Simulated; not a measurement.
InHCl (SMILES [Cl][InH]): the vertical energy of the quartet above the doublet, rung by rung

InHCl has 3 atoms, charge 0, and is taken as a doublet. SMILES: `[Cl][InH]`. Geometry: relaxed at PBE0-D4/def2-TZVP.

```xyz
3

Cl   -1.6498    0.3968   -0.8674
In    0.4095    0.5424    0.2861
H     1.2294   -1.0039    0.5681
```

Quantity: the vertical energy of the quartet above the doublet, in eV. The values are calculated.

```csv
level,kind,program,value (eV),less FCI/STO-3G,CPU time (all runs)
UHF/STO-3G,Hartree–Fock,unnamed code,5.40,-0.10,2.5 s
USVWN5/STO-3G,LDA,unnamed code,4.35,-1.15,5.6 s
UBLYP/STO-3G,GGA,unnamed code,4.41,-1.09,9.5 s
U-r2SCAN/STO-3G,meta-GGA,unnamed code,4.49,-1.01,28 s
U-r2SCAN0/STO-3G,hybrid meta-GGA,unnamed code,4.93,-0.57,21 s
UB3LYP/STO-3G,global hybrid,unnamed code,4.82,-0.68,7.6 s
U-wB97X/STO-3G,range-separated hybrid,unnamed code,5.21,-0.29,36 s
UB2PLYP/STO-3G,double hybrid,unnamed code,5.27,-0.23,8.8 s
FCI/STO-3G,exact in the basis,unnamed code,5.50,0.00,5.5 s
```

FCI/STO-3G is exact within its basis and frozen core, so for wave-function methods in that basis the difference is their error; functionals converge differently with the basis, so for them it is only a difference. All-electron rows without a relativistic Hamiltonian named are non-relativistic. Spin-orbit coupling, which can split open shells on such heavy atoms by tenths of an eV, is left out. The values span 4.35 to 5.50 eV. All rows use very small basis sets, so even the best lies far from the true value. CPU times are rough (shared hosts): they show what a rung costs within a factor of a few.

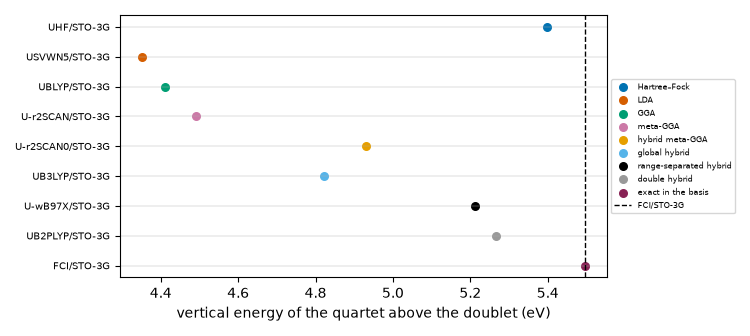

The values of the table, level by level.

Hardware for the timed runs behind this: one thread of Arm Neoverse V1. The machines were shared, and the program was a development build.
